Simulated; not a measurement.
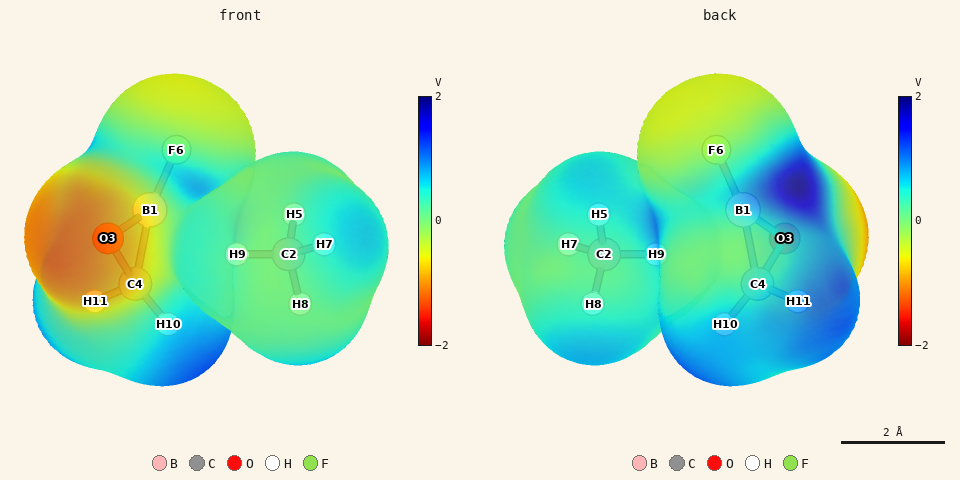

*CH$_{2}$BFO···CH$_{4}$. The electrostatic potential painted on the density surface at 0.002 e/bohr³, seen from the front and from behind; red is negative and blue positive.*

The product side of a reaction path; geometry: PBE0-D4/def2-TZVP.

Theory: RKS PBE0-D4/def2-TZVPP.

Input file:

```
crystal:
  periodic: [false, false, false]
  atoms:
    - {symbol: B, position_ang: [-1.605139, -0.154512, 0.307898]}
    - {symbol: C, position_ang: [1.833246, 0.115344, 0.633145]}
    - {symbol: O, position_ang: [-1.451760, -1.233875, -0.444444]}
    - {symbol: C, position_ang: [-1.483653, 0.117953, -1.161831]}
    - {symbol: H, position_ang: [1.182645, 0.631923, 1.339129]}
    - {symbol: F, position_ang: [-1.756778, 0.128354, 1.573744]}
    - {symbol: H, position_ang: [2.771942, -0.130575, 1.128310]}
    - {symbol: H, position_ang: [2.034374, 0.764322, -0.218954]}
    - {symbol: H, position_ang: [1.355590, -0.802977, 0.291529]}
    - {symbol: H, position_ang: [-0.533947, 0.351697, -1.633902]}
    - {symbol: H, position_ang: [-2.346418, 0.212347, -1.814624]}
basis:
  gaussian: {orbitals: def2-TZVPP}
hamiltonian: {xc: pbe0, dispersion: d4}
output: {orbitals: {seedname: orbitals}}
```

Launched as:

```sh
dft run in.yaml --threads 4 --pin off --events-out ev --progress --plain --max-ram 9574MiB
```

Question: Which sites attract a positive test charge, and which a negative one?

Answer: A positive charge is drawn to the negative regions and a negative charge to the positive ones. The most negative region (about −1.2 V) lies over O3, the most positive (about +1.7 V) over B1. O3 is a likely acceptor of a hydrogen bond.

Time and hardware: a run of the PBE0-D4/def2-TZVPP calculation behind this (11 atoms in its input) took 2.1 s of wall time on 4 threads of Arm Neoverse V1. The host was shared with other jobs. The program was a development build.
